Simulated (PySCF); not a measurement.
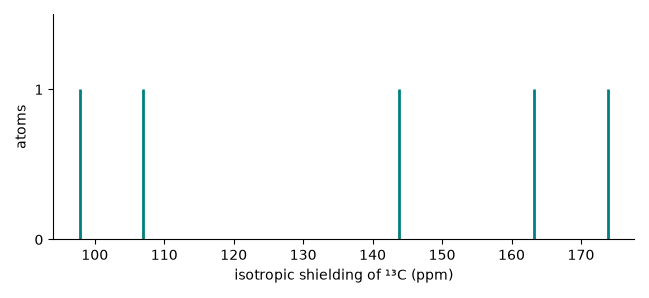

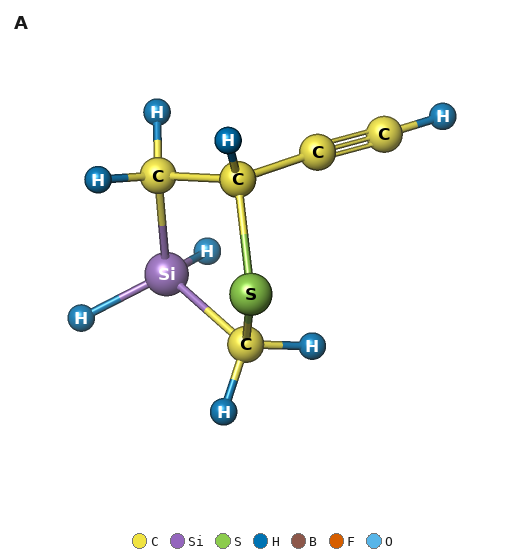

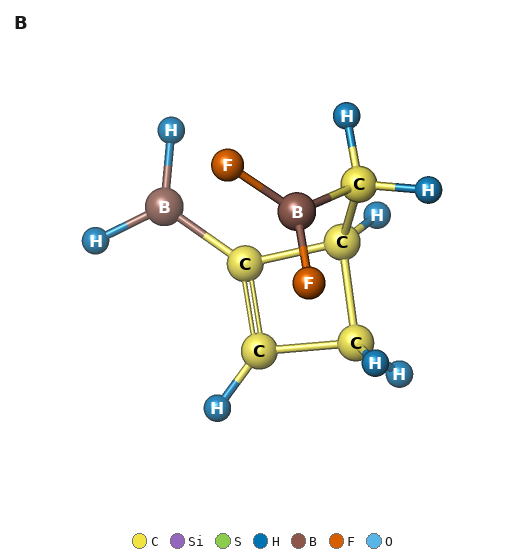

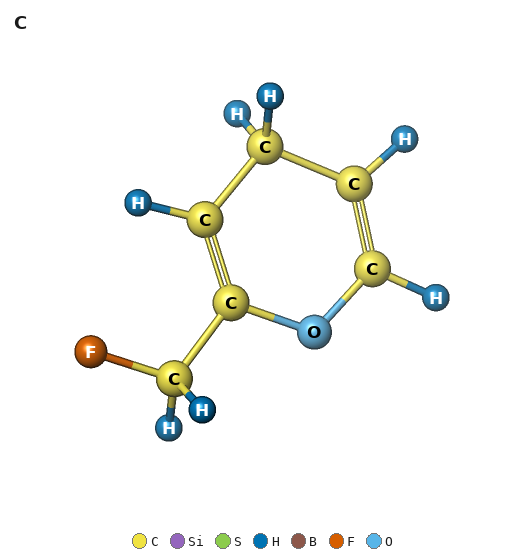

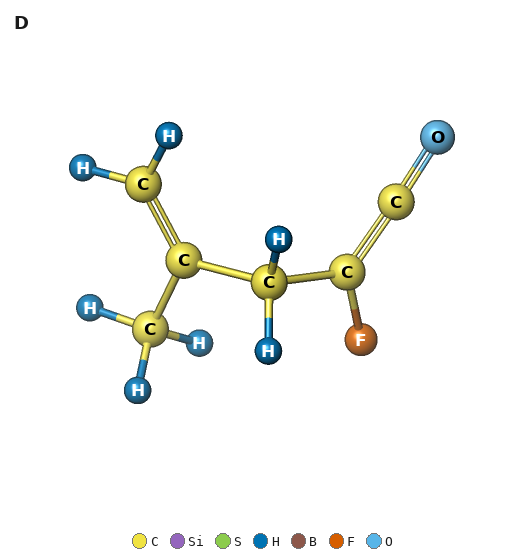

The sticks are computed shieldings of one of the molecules, for one fixed geometry (GFN2-xTB) with near-equal lines merged to their mean. Low shielding means a high chemical shift. Method: GIAO PBE0/pcSseg-1 NMR shielding, non-relativistic, gas phase (PySCF 2.14.0).

**Which molecule gives this pattern?**

A, `C#C[C@H]1C[SiH2]CS1`. Its 5 C atoms give lines at 97.8, 107.0, 143.9, 163.3, 173.9 ppm.

The geometry is semi-empirical. Around B, Si such bond lengths and angles can be off by a tenth of an ångström or more and by several degrees, and values that hang on the shape move with them.

Time and hardware: 4 timed runs behind this (PBE0/pcSseg-1 NMR shielding; inputs of 15 to 17 atoms) took 21 to 30 s of wall time each, on one thread of Arm Neoverse V1 or Arm Neoverse V2. The hosts were shared with other jobs, which can slow a run.
